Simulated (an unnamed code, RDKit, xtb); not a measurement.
# Isomers of C3H11NOSi, a sample narrowed down

A sample of isomers of C3H11NOSi is drawn. Aim: find which of them has the lowest free energy at 298.15 K, then its properties. The sample is small against all isomers, and the most stable one of this formula need not be in it.

Plan: many cheap relaxations first (GFN2-xTB), then density-functional screening, relaxation at PBE0-D3(BJ)/def2-SVP, vibrations (at GFN2-xTB) and a final energy. The numbers are computed, not measured.

**1. Possible bonding patterns**

Isomers were taken from a list of plausible structures; this is a sample, not all of them. That gives 12 candidates.

```csv
label,SMILES,spin
c136,CCOC[SiH2]N,singlet
c178,CCN[SiH2]OC,singlet
c226,CC[Si@H](N)OC,singlet
c240,CN(C)[Si@H](C)O,singlet
c365,CNCC[SiH2]O,singlet
c394,CC[Si@H](O)NC,singlet
c464,CNC[SiH2]OC,singlet
c547,CCO[Si@H](C)N,singlet
c665,CO[SiH2]N(C)C,singlet
c801,CCO[SiH2]NC,singlet
c859,CC(C)O[SiH2]N,singlet
c914,COCC[SiH2]N,singlet
```

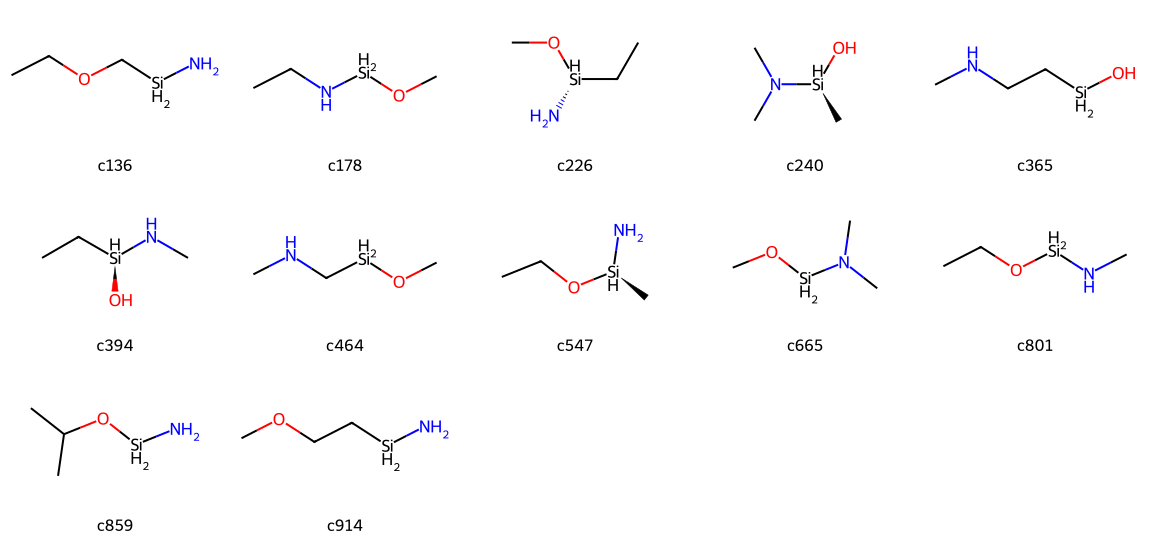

Structural formulas of the candidates.

Candidates are built by distance geometry, with a force field where one applies, in up to four conformers (letters a to d).

**2. First filter: tight binding**

All 43 starts are relaxed the same way. One of them, c394a (taken from a list of plausible isomers, embedded by distance geometry and MMFF94), in full:

File start.xyz:

```xyz
17
c394a
C     -0.573149     1.617649     1.372514
C     -0.242310     0.612554     2.420792
C     -1.210469    -3.114070     0.455448
N     -1.213195    -1.777614     0.990475
O      1.366505    -1.150445     0.729491
Si     0.113867    -1.083220     1.846486
H     -1.432586     1.327544     0.771207
H      0.241545     1.710388     0.681143
H     -0.738743     2.623497     1.836710
H      0.643208     0.965575     2.979497
H     -1.114599     0.540086     3.169826
H      0.476347    -1.986849     2.972481
H      1.067036    -0.969453    -0.169000
H     -2.007127    -1.680829     1.598527
H     -2.150725    -3.289112    -0.051564
H     -1.101318    -3.891131     1.259979
H     -0.398940    -3.272523    -0.269567
```

Run with:

```sh
$ xtb start.xyz --gfn 2 --opt
```

Log (excerpt; [...] marks lines left out):

```text
* xtb version 6.7.1
[...]
          :  # basis functions                  41          :
[...]
          :  # electrons                        38          :
[...]
          :  Hamiltonian                  GFN2-xTB          :
[...]
          :  net charge                          0          :
          :  unpaired electrons                  0          :
[...]
   *** convergence criteria satisfied after 12 iterations ***
[...]
   *** GEOMETRY OPTIMIZATION CONVERGED AFTER 15 ITERATIONS ***
[...]
   *** convergence criteria satisfied after 3 iterations ***
[...]
         ::                     SUMMARY                     ::
         :::::::::::::::::::::::::::::::::::::::::::::::::::::
         :: total energy             -20.807891987286 Eh    ::
         :: gradient norm              0.000894082763 Eh/a0 ::
         :: HOMO-LUMO gap              6.373193239278 eV    ::
         ::.................................................::
         :: SCC energy               -21.054950692757 Eh    ::
         :: -> isotropic ES            0.049908963409 Eh    ::
         :: -> anisotropic ES          0.007052557768 Eh    ::
         :: -> anisotropic XC          0.006626167611 Eh    ::
         :: -> dispersion             -0.010359493354 Eh    ::
         :: repulsion energy           0.247058705471 Eh    ::
         :: add. restraining           0.000000000000 Eh    ::
         :: total charge               0.000000000000 e     ::
         :::::::::::::::::::::::::::::::::::::::::::::::::::::
[...]
        19        2.0000           -0.3648938              -9.9293 (HOMO)
        20                         -0.1306832              -3.5561 (LUMO)
[...]
     #   Z          covCN         q      C6AA      α(0)
     1   6          3.763    -0.098    22.407     6.748
     2   6          3.699    -0.158    23.746     6.969
     3   6          3.715    -0.029    21.221     6.581
     4   7          2.588    -0.325    28.374     7.911
     5   8          1.576    -0.479    22.498     6.400
     6  14          3.436     0.537   102.994    19.828
     7   1          0.925     0.028     2.608     2.525
     8   1          0.925     0.019     2.743     2.590
     9   1          0.925     0.025     2.660     2.551
    10   1          0.925     0.005     2.965     2.693
    11   1          0.925     0.006     2.960     2.690
    12   1          0.918    -0.073     4.706     3.393
    13   1          0.810     0.306     0.704     1.317
    14   1          0.861     0.143     1.450     1.886
[...]
     #   Z sym  total        # sym  WBO       # sym  WBO       # sym  WBO
 ---------------------------------------------------------------------------
     1   6      3.998 --     2      1.033     8      0.992     7      0.990
                             9      0.986
     2   6      3.976 --     1      1.033    10      0.996    11      0.993
                             6      0.836
     3   6      3.984 --     4      1.040    17      0.992    15      0.982
                            16      0.981
     4   7      3.255 --     6      1.112     3      1.040    14      0.966
     5   8      2.166 --     6      1.162    13      0.885
     6  14      3.988 --     5      1.162     4      1.112    12      0.870
                             2      0.836
     7   1      0.999 --     1      0.990
     8   1      1.000 --     1      0.992
     9   1      0.999 --     1      0.986
[...]
molecular dipole:
                 x           y           z       tot (Debye)
 q only:       -0.318      -0.199      -0.267
   full:       -0.594       0.037      -0.287       1.679
molecular quadrupole (traceless):
[...]
          | TOTAL ENERGY              -20.807891987286 Eh   |
          | GRADIENT NORM               0.000894082763 Eh/α |
          | HOMO-LUMO GAP               6.373193239278 eV   |
           -------------------------------------------------
[...]
```

**3. The minima found**

43 of the 43 relaxations converged; 1 ended on a minimum already found. 42 distinct structures remain, the lowest 22 here:

```csv
label,start,SMILES after,spin,energy (kcal/mol)
c859c,drawn,CC(C)O[SiH2]N,singlet,0.0
c859b,drawn,CC(C)O[SiH2]N,singlet,0.2
c859a,drawn,CC(C)O[SiH2]N,singlet,1.1
c801c,drawn,CCO[SiH2]NC,singlet,3.3
c178d,drawn,CCN[SiH2]OC,singlet,4.4
c801b,drawn,CCO[SiH2]NC,singlet,4.4
c665c,drawn,CO[SiH2]N(C)C,singlet,4.6
c178b,drawn,CCN[SiH2]OC,singlet,4.7
c801d,drawn,CCO[SiH2]NC,singlet,5.0
c665b,drawn,CO[SiH2]N(C)C,singlet,5.2
c178c,drawn,CCN[SiH2]OC,singlet,6.3
c178a,drawn,CCN[SiH2]OC,singlet,6.3
c801a,drawn,CCO[SiH2]NC,singlet,6.4
c240a,drawn,CN(C)[Si@H](C)O,singlet,6.6
c665a,drawn,CO[SiH2]N(C)C,singlet,6.9
c240b,drawn,CN(C)[Si@H](C)O,singlet,7.8
c240d,drawn,CN(C)[Si@H](C)O,singlet,9.0
c394a,drawn,CC[Si@H](O)NC,singlet,10.0
c394c,drawn,CC[Si@H](O)NC,singlet,10.4
c394b,drawn,CC[Si@H](O)NC,singlet,11.3
c394d,drawn,CC[Si@H](O)NC,singlet,11.7
c547a,drawn,CCO[Si@H](C)N,singlet,11.8
```

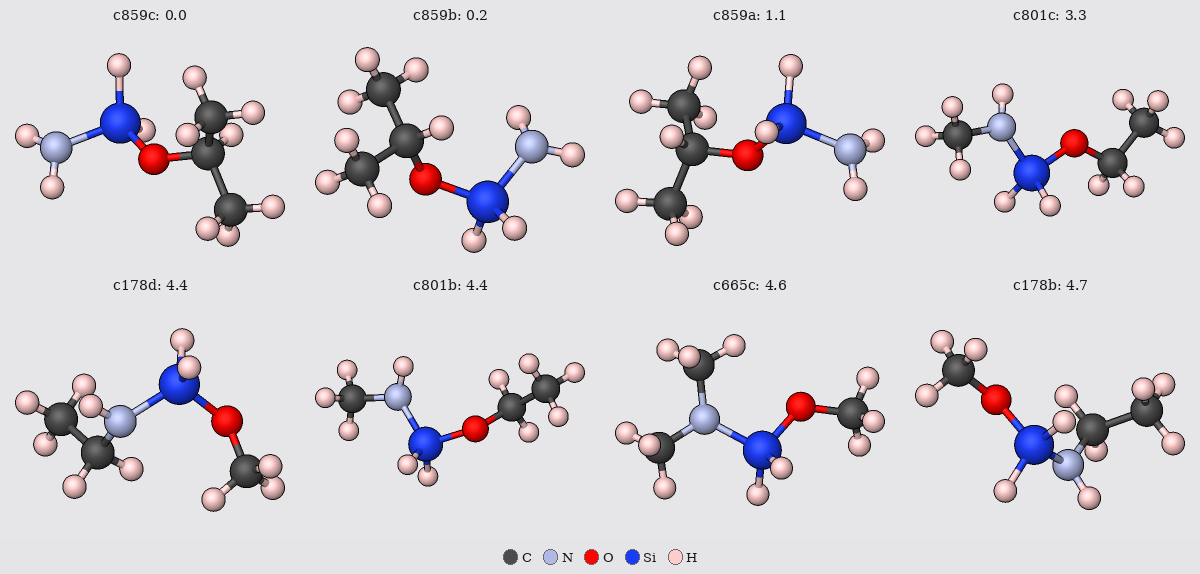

The 8 lowest minima that did not fall apart, with their GFN2-xTB energies in kcal/mol.

**4. Single points on the low minima**

A choice of the minima (the low ones first, few conformers of a pattern, up to a cap) and the lowest that fell apart get a single point at r2SCAN-D4/def2-SVP on the tight-binding geometry, and one at HF/STO-3G for comparison. The lowest singlets are also tried as triplets at the same geometry (label ending in t). Within 30 kcal/mol but not screened, among others: c859a, c801d, c178c, c178a, c801a, c665a, c240d, c394b, c394d, c226b and 4 more. The first, c859c:

File input.yaml:

```yaml
crystal:
  periodic: [false, false, false]
  atoms:
    - symbol: C
      position_ang: [2.500713, -1.615464, -0.294479]
    - symbol: C
      position_ang: [1.395476, -0.774095, -0.927210]
    - symbol: C
      position_ang: [0.615434, -1.571900, -1.969220]
    - symbol: "N"
      position_ang: [-0.704312, 0.694947, 2.074972]
    - symbol: O
      position_ang: [0.499992, -0.349627, 0.062289]
    - symbol: Si
      position_ang: [0.529562, 1.017537, 0.925150]
    - symbol: H
      position_ang: [3.035981, -1.023854, 0.443557]
    - symbol: H
      position_ang: [2.063009, -2.476571, 0.204248]
    - symbol: H
      position_ang: [3.199100, -1.957143, -1.053694]
    - symbol: H
      position_ang: [1.848829, 0.103287, -1.412055]
    - symbol: H
      position_ang: [0.151348, -2.434349, -1.497299]
    - symbol: H
      position_ang: [1.279008, -1.909977, -2.760436]
    - symbol: H
      position_ang: [-0.165708, -0.951569, -2.401407]
    - symbol: H
      position_ang: [1.772016, 1.224941, 1.674242]
    - symbol: H
      position_ang: [0.318781, 2.164834, 0.023909]
    - symbol: H
      position_ang: [-1.501073, 0.158530, 1.772099]
    - symbol: H
      position_ang: [-0.996625, 1.448276, 2.672202]
basis:
  gaussian:
    orbitals: def2-SVP
hamiltonian:
  xc: r2scan
  dispersion: d4
scf:
  lower_state_search: off
```

Run with:

```sh
$ dft run input.yaml --threads 4 --pin off --max-ram 7830MiB --events-out events.jsonl --progress --plain --runs-dir runs
```

Log (excerpt; [...] marks lines left out):

```text
Warning: RAYON_NUM_THREADS=4 ignored (pool sized by the plan → 4); use --threads N
Functional definition: r2SCAN
  name "r2SCAN"
[...]
1623 factors; their error is unknown
[...]
mean field -14694.44827813 eV, -540.0110139666 hartree, gradient 5.7e-6 eV, S^2 0.000000; 0 other end points of the search recorded, 0 dependent functions left out
reference -14694.44829058 eV, -540.0110144240 hartree; 29, 29 occupied and 114, 114 virtual orbitals, 1623 factors
Total energy: -14694.54308482 eV, -540.0144980481 hartree
Checks for a lower state left out: stability, starts, cluster_reference, orbital_swaps, neighbouring_geometries, increment
```

Run time: 2 s. Hardware: 4 threads of Arm Neoverse V1, shared host; peak memory 0.19 GiB.

Relative energies in kcal/mol, each column from its lowest structure that stays in one piece:

```csv
label,SMILES,spin,GFN2-xTB,HF/STO-3G,r2SCAN-D4/def2-SVP
c547a,CCO[Si@H](C)N,singlet,11.8,0.0,0.0
c394a,CC[Si@H](O)NC,singlet,10.0,7.7,2.8
c394c,CC[Si@H](O)NC,singlet,10.4,8.2,4.2
c240b,CN(C)[Si@H](C)O,singlet,7.8,6.9,5.0
c240a,CN(C)[Si@H](C)O,singlet,6.6,7.9,5.7
c226c,CC[Si@H](N)OC,singlet,15.0,4.6,6.3
c226d,CC[Si@H](N)OC,singlet,14.0,4.8,7.1
c859b,CC(C)O[SiH2]N,singlet,0.2,12.8,8.6
c859c,CC(C)O[SiH2]N,singlet,0.0,13.2,10.1
c801b,CCO[SiH2]NC,singlet,4.4,16.9,21.0
c178d,CCN[SiH2]OC,singlet,4.4,17.2,21.1
c801c,CCO[SiH2]NC,singlet,3.3,16.7,21.9
c178b,CCN[SiH2]OC,singlet,4.7,17.3,22.1
c365b,CNCC[SiH2]O,singlet,21.6,25.3,23.7
c665b,CO[SiH2]N(C)C,singlet,5.2,20.8,28.5
c665c,CO[SiH2]N(C)C,singlet,4.6,20.5,29.5
c394at,CC[Si@H](O)NC,triplet,–,–,146.6
c547at,CCO[Si@H](C)N,triplet,–,–,156.1
```

Measured from c547a, GFN2-xTB misplaces c665c by 37 kcal/mol against r2SCAN-D4/def2-SVP, so minima dropped on its energies alone could hide the lowest isomer.

**5. Refinement at PBE0-D3(BJ)/def2-SVP**

5 candidates are relaxed at PBE0-D3(BJ)/def2-SVP (chosen among the lowest in one piece, one conformer a pattern). The first, c547a:

File input.yaml:

```yaml
basis:
  gaussian: {orbitals: def2-SVP}
crystal:
  periodic: [false, false, false]
  atoms:
    - {symbol: C, position_ang: [-0.163572, 1.867293, 2.152481]}
    - {symbol: C, position_ang: [0.283285, 0.415833, 2.059397]}
    - {symbol: C, position_ang: [0.189838, -2.450236, -0.083242]}
    - {symbol: "N", position_ang: [-2.499486, -2.419497, 1.106099]}
    - {symbol: O, position_ang: [-0.815215, -0.393762, 1.746143]}
    - {symbol: Si, position_ang: [-0.865348, -1.993114, 1.427489]}
    - {symbol: H, position_ang: [-0.929476, 1.970717, 2.916688]}
    - {symbol: H, position_ang: [0.681566, 2.502251, 2.405387]}
    - {symbol: H, position_ang: [-0.579388, 2.189115, 1.201088]}
    - {symbol: H, position_ang: [1.055656, 0.307133, 1.287825]}
    - {symbol: H, position_ang: [0.712971, 0.090005, 3.015342]}
    - {symbol: H, position_ang: [-0.449994, -2.752037, 2.612729]}
    - {symbol: H, position_ang: [0.020900, -3.478000, -0.384109]}
    - {symbol: H, position_ang: [-0.036697, -1.814506, -0.935566]}
    - {symbol: H, position_ang: [1.249766, -2.343481, 0.130029]}
    - {symbol: H, position_ang: [-3.203416, -2.109946, 1.755342]}
    - {symbol: H, position_ang: [-2.846829, -2.334285, 0.165511]}
scf: {lower_state_search: "off"}
hamiltonian: {xc: pbe0, dispersion: d3bj}
relax: {f_tol: 0.006}
```

Run with:

```sh
$ dft run input.yaml --threads 4 --pin off --max-ram 7830MiB --events-out events.jsonl --progress --plain --runs-dir runs
```

Log (excerpt; [...] marks lines left out):

```text
Warning: RAYON_NUM_THREADS=4 ignored (pool sized by the plan → 4); use --threads N
[...]
Functional definition: PBE0
  name "PBE0"
[...]
1567 factors; integrals over basis functions are off by at most 4.1e-4 eV
[...]
mean field -14688.38631438 eV, -539.7882409075 hartree, gradient 4.3e-6 eV, S^2 0.000000; 0 other end points of the search recorded, 0 dependent functions left out
[...]
reference -14688.38634794 eV, -539.7882421408 hartree; 29, 29 occupied and 114, 114 virtual orbitals, 1567 factors
relax step   1: F+E_penalty+E_count = -14688.69032843 eV  Δ(F+E_penalty+E_count) = +0.000e0 eV  max|allowed force component| = 1.184e0 eV/Å  Δτ_max = 0.0000 Å  (15 SCF iters, accepted)
[...]
relax step   4: F+E_penalty+E_count = -14688.79787349 eV  Δ(F+E_penalty+E_count) = -9.480e-3 eV  max|allowed force component| = 2.157e-1 eV/Å  Δτ_max = 0.1620 Å  (18 SCF iters, accepted)
[...]
Atom 8 at    -0.520380     2.348397     1.337217 Å, force     0.000785    -0.000983     0.001849 eV/Å
Atom 9 at     1.070937     0.413383     1.178385 Å, force    -0.002075     0.000498     0.001942 eV/Å
Atom 10 at     0.701647    -0.028606     2.857991 Å, force    -0.000566     0.000759    -0.001990 eV/Å
Atom 11 at    -0.484539    -2.516445     2.672732 Å, force    -0.000701     0.001039    -0.000141 eV/Å
Atom 12 at     0.181586    -3.586862    -0.139716 Å, force     0.000154     0.000672     0.000129 eV/Å
Atom 13 at    -0.152797    -2.055250    -0.993611 Å, force     0.000164    -0.000473     0.000399 eV/Å
Atom 14 at     1.224505    -2.165816     0.123394 Å, force    -0.000669    -0.000175    -0.000133 eV/Å
Atom 15 at    -3.239044    -2.335509     1.754953 Å, force     0.001631     0.000871     0.000300 eV/Å
Atom 16 at    -2.915584    -2.324469     0.122255 Å, force    -0.000209     0.000307     0.001391 eV/Å
Dipole moment:    -0.013428     0.047297    -0.093912 e Å
Checks for a lower state left out: stability, starts, cluster_reference, orbital_swaps, neighbouring_geometries, increment
```

Wall time 29 s (4 threads of Arm Neoverse V1, shared host); peak memory 0.36 GiB.

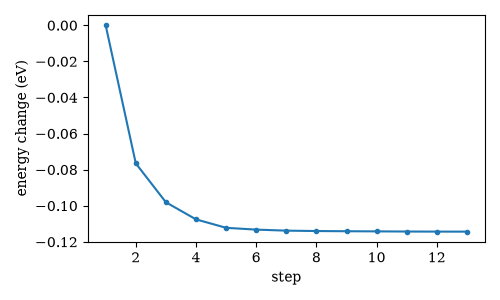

Energy along the run, all evaluated steps.

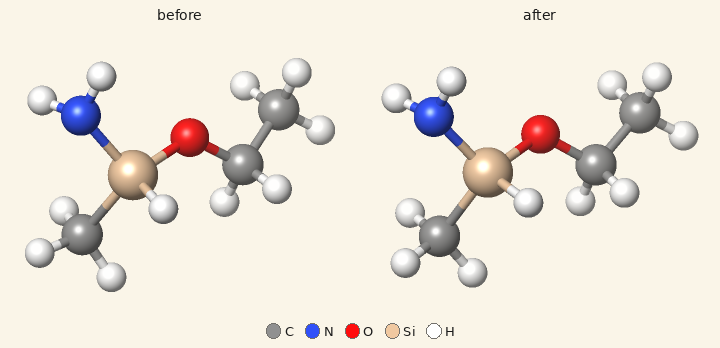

Before and after, at one scale.

After the run. Bond lengths: C1–C2 1.512 Å, C2–O5 1.402 Å, C3–Si6 1.868 Å, N4–Si6 1.718 Å, O5–Si6 1.676 Å, C1–H7 1.100 Å, C1–H8 1.101 Å, C1–H9 1.100 Å, C2–H10 1.109 Å, C2–H11 1.109 Å, Si6–H12 1.497 Å, C3–H13 1.101 Å, C3–H14 1.102 Å, C3–H15 1.101 Å, N4–H16 1.014 Å, N4–H17 1.014 Å. Some angles: C1–C2–O5 109.7°, C2–O5–Si6 124.2°, C3–Si6–N4 108.9°, C3–Si6–O5 109.7°, N4–Si6–O5 111.0°, C1–C2–H10 109.7°, C1–C2–H11 109.8°, O5–C2–H10 110.5°, O5–C2–H11 110.7°, C2–C1–H7 110.4°.

**6. After refinement**

```csv
label,spin,r2SCAN-D4/def2-SVP (kcal/mol),"PBE0-D3(BJ)/def2-SVP, relaxed (kcal/mol)",time
c547a,singlet,0.0,0.0,29 s
c394a,singlet,2.8,1.7,28 s
c240b,singlet,5.0,4.1,35 s
c226c,singlet,6.3,4.8,42 s
c859b,singlet,8.6,6.2,62 s
```

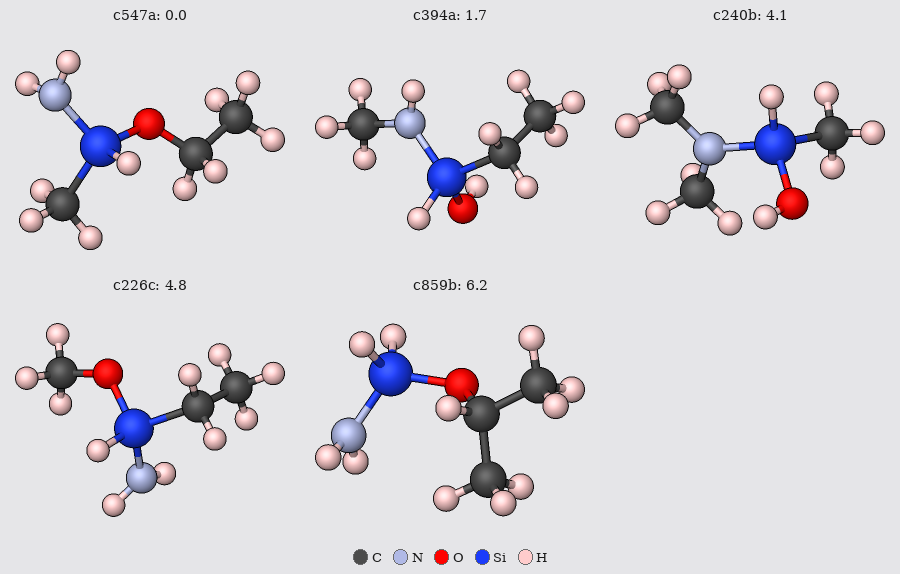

The relaxed structures, with energies at PBE0-D3(BJ)/def2-SVP in kcal/mol.

**7. Are they minima? Harmonic frequencies**

The lowest few in one piece go on as finalists. In this search the thermal terms come from GFN2-xTB at its own nearest minimum. The first, c547a:

File start.xyz:

```xyz
17
c547a
C     -0.108084     1.871998     2.239343
C      0.272988     0.438402     1.947606
C      0.185026    -2.490912    -0.039472
N     -2.524917    -2.468094     1.047207
O     -0.854790    -0.270980     1.509713
Si    -0.920385    -1.939589     1.361792
H     -0.877198     1.911868     3.025245
H      0.765589     2.451967     2.573599
H     -0.520380     2.348397     1.337217
H      1.070937     0.413383     1.178385
H      0.701647    -0.028606     2.857991
H     -0.484539    -2.516445     2.672732
H      0.181586    -3.586862    -0.139716
H     -0.152797    -2.055250    -0.993611
H      1.224505    -2.165816     0.123394
H     -3.239044    -2.335509     1.754953
H     -2.915584    -2.324469     0.122255
```

Run with:

```sh
$ xtb start.xyz --gfn 2 --ohess tight
```

Log (excerpt; [...] marks lines left out):

```text
* xtb version 6.7.1
[...]
          :  # basis functions                  41          :
[...]
          :  # electrons                        38          :
[...]
          :  Hamiltonian                  GFN2-xTB          :
[...]
          :  net charge                          0          :
          :  unpaired electrons                  0          :
[...]
   *** convergence criteria satisfied after 12 iterations ***
[...]
   *** GEOMETRY OPTIMIZATION CONVERGED AFTER 21 ITERATIONS ***
[...]
   *** convergence criteria satisfied after 3 iterations ***
[...]
         ::                     SUMMARY                     ::
         :::::::::::::::::::::::::::::::::::::::::::::::::::::
         :: total energy             -20.804962790352 Eh    ::
         :: gradient norm              0.000220817365 Eh/a0 ::
         :: HOMO-LUMO gap              6.708308301956 eV    ::
         ::.................................................::
         :: SCC energy               -21.052351852660 Eh    ::
         :: -> isotropic ES            0.049239787497 Eh    ::
         :: -> anisotropic ES          0.006906533488 Eh    ::
         :: -> anisotropic XC          0.006255276473 Eh    ::
         :: -> dispersion             -0.009662520689 Eh    ::
         :: repulsion energy           0.247389062308 Eh    ::
         :: add. restraining           0.000000000000 Eh    ::
         :: total charge              -0.000000000000 e     ::
         :::::::::::::::::::::::::::::::::::::::::::::::::::::
[...]
        19        2.0000           -0.3762991             -10.2396 (HOMO)
        20                         -0.1297727              -3.5313 (LUMO)
[...]
molecular dipole:
                 x           y           z       tot (Debye)
 q only:       -0.005       0.213       0.113
   full:        0.160       0.480      -0.141       1.336
molecular quadrupole (traceless):
[...]
          | TOTAL ENERGY              -20.804962790359 Eh   |
          | TOTAL ENTHALPY            -20.654144631015 Eh   |
          | TOTAL FREE ENERGY         -20.700657455440 Eh   |
          | GRADIENT NORM               0.000220833133 Eh/α |
[...]
```

**8. Zero-point energy and free-energy terms**

As xtb prints them, at 298.15 K, with its own treatment of low modes:

```csv
label,SMILES,spin,lowest mode (cm⁻¹),zero-point (kcal/mol),G − E (kcal/mol)
c547a,CCO[Si@H](C)N,singlet,26,87.6,65.5
c394a,CC[Si@H](O)NC,singlet,43,88.5,67.1
c240b,CN(C)[Si@H](C)O,singlet,51,87.6,66.2
c226c,CC[Si@H](N)OC,singlet,46,88.1,66.3
c859b,CC(C)O[SiH2]N,singlet,36,87.3,66.4
```

[end of part 1 of 2]
